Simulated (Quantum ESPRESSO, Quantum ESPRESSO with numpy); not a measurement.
# BN (2H polytype, cell built by hand): Seebeck coefficient, 600 K against p-type doping, fitted and tested on a withheld row

System: BN (2H polytype, cell built by hand), 2 B and 2 N in the cell, space group P6_3mc. Cell as run: a = 2.542, b = 2.542, c = 4.205 Å, angles 90.0, 90.0, 120.0°, 4 atoms. From the study “Carriers in BN (2H polytype, cell built by hand)”.

Method: DFT PBEsol, scalar-relativistic, plane waves, GBRV ultrasoft pseudopotentials (Quantum ESPRESSO 7.5). Settings shared by all rows: cutoff 45 Ry. Semilocal functionals usually give gaps that are too small, and light masses that are too light along with them. The cell was built by hand with ideal stacking and relaxed free-standing, without a substrate.

Mean of the diagonal.

Computed values, one withheld:

```
p-type doping (cm⁻³)  Seebeck coefficient, 600 K (μV/K)
            1.000e17                                  ?
            1.000e18                              635.7
            3.000e18                              541.2
            1.000e19                              437.8
            3.000e19                              344.3
            1.000e20                              244.7
            3.000e20                              161.7
            1.000e21                               94.1
```

**Question.** Choose a law, fit it, and give the withheld Seebeck coefficient, 600 K (p-type doping = 1.000e17 cm⁻³).

**Law.** For a non-degenerate semiconductor the Seebeck coefficient moves by (k/e) ln 10 = 198 μV/K for each decade of carriers, a straight line in log10 n. Only rows with |S| over 200 μV/K (a picked bound, near the onset of degeneracy) and past any maximum of |S| are used. In symbols, S = c0 + c1 log10 n, with Seebeck coefficient, 600 K in μV/K.

**Fit.** Least squares on 5 rows: the means are 18.9908 for log10 n and 440.74 for the value; the sums about the means are Sxx = 2.50063 and Sxy = -489.542. So c1 = Sxy/Sxx = -195.767 and c0 = 440.74 − c1 × 18.9908 = 4158.52.

```
p-type doping (cm⁻³)  log10 n  computed     fit  computed − fit
            1.000e18       18     635.7  634.71            0.99
            3.000e18   18.477     541.2  541.33           -0.13
            1.000e19       19     437.8  438.95           -1.15
            3.000e19   19.477     344.3  345.57           -1.27
            1.000e20       20     244.7  243.18            1.52
```

The slope is -196 μV/K a decade, 99 % of the non-degenerate 198.

**Prediction.** At p-type doping = 1.000e17 cm⁻³, log10 n = 17, so the law predicts 830.48 μV/K. The computed value is 834.1 μV/K, 3.62 above the prediction (0.4 % of it). The row lies beyond the fitted rows, so this is an extrapolation. The miss is 3.2 times the rms residual of the fit, 1.12.

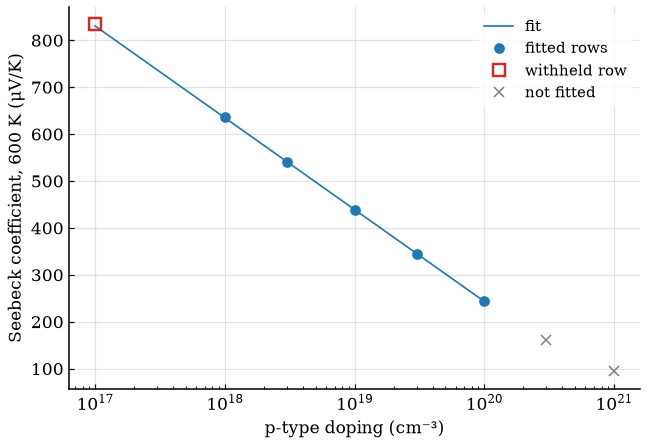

The rows, the fitted law and the withheld row.

Measured cost of this study's runs, whether or not they are used above (Quantum ESPRESSO's pw.x, PBEsol, BN, 4 atoms, cutoff 45 Ry), all on 4 MPI ranks of Arm Neoverse V1, shared host:

| run | k-mesh | dense mesh | runs | wall time |
| --- | --- | --- | --- | --- |
| SCF | 9×9×4 | – | 1 | 2.5 s |
| cell relaxation | 9×9×6 | – | 1 | 11 s |
| SCF | 9×9×6 | – | 1 | 3.7 s |
| states at fixed density | 18×18×8 | 18×18×8 | 1 | 6.9 s |
| bands at fixed density | – | – | 2 | 3.3 to 4.8 s each |

Each time is that of one step. Some steps read the files of earlier runs, which need not all be listed here.

[Launcher and loader lines and one remark on files are left out of these logs.]

[Logs are printed without paths, hosts, clocks, repeated set-up lines and the standing remarks that a program may print on its own settings, such as how far it seeks lower states.]

[Hosts, paths, dates, database ids (printed as entryN), source tags and the programs' standing remarks are cut or masked in the printed files.]
